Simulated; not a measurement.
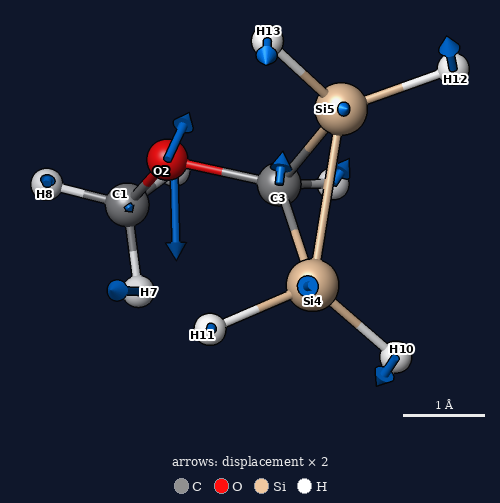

A relaxation of C$_{2}$H$_{8}$OSi$_{2}$ (coarse preliminary run). The starting structure is drawn; blue arrows show the displacements, 2 times their true length. The two geometries are superimposed by the best rigid fit.

Style: ball-and-stick. Shown from a free direction.

The start comes from a force field.

The calculation used an electronic-structure code, RKS PBE-D4/def2-SVP.

Input file:
```yaml
crystal:
  periodic: [false, false, false]
  atoms:
    - {symbol: C, position_ang: [-1.966400, -0.818700, 0.123400]}
    - {symbol: O, position_ang: [-0.727800, -0.619500, 0.692400]}
    - {symbol: C, position_ang: [0.050400, 0.409500, 0.037500]}
    - {symbol: Si, position_ang: [1.530500, -0.149500, -1.052300]}
    - {symbol: Si, position_ang: [1.634800, 0.868100, 0.924100]}
    - {symbol: H, position_ang: [-2.590100, 0.166700, 0.215500]}
    - {symbol: H, position_ang: [-1.900100, -1.042900, -0.940600]}
    - {symbol: H, position_ang: [-2.497700, -1.558900, 0.633600]}
    - {symbol: H, position_ang: [-0.437100, 1.296500, -0.282600]}
    - {symbol: H, position_ang: [1.514700, 0.642100, -2.278000]}
    - {symbol: H, position_ang: [1.537100, -1.642500, -1.117400]}
    - {symbol: H, position_ang: [1.937200, 2.343900, 0.950100]}
    - {symbol: H, position_ang: [1.935100, 0.070500, 2.109100]}
basis:
  gaussian: {orbitals: def2-SVP}
hamiltonian: {xc: pbe, dispersion: d4}
relax: {f_tol: 0.03, max_steps: 200}
```

What happened in the run?

H6 moves most after the best rigid fit: 0.57 Å. Largest moves by element: H 0.57 Å, O 0.42 Å, Si 0.26 Å, C 0.23 Å. Among the contacts that change: C1–H8 1.044 → 1.108 Å, Si4–Si5 2.225 → 2.288 Å, C3–H9 1.062 → 1.120 Å, C1–H6 1.170 → 1.117 Å. Among the angles between lasting bonds that change: C3–Si4–H10 108.1° → 118.7°, Si4–Si5–H12 118.2° → 128.1°, Si5–Si4–H10 119.9° → 127.2°. Among other motions, torsion angles change about O2–C3 by about 30°. Over 8 accepted moves (9 points after the start) the energy falls by 49.7 kJ/mol. The largest force component goes from 3.5 to 0.024 eV/Å. The line search rejected the trial step at point 6 of the run, counted from 0. Cost: 13 s on 4 threads of Intel Xeon 6975P-C (shared host).
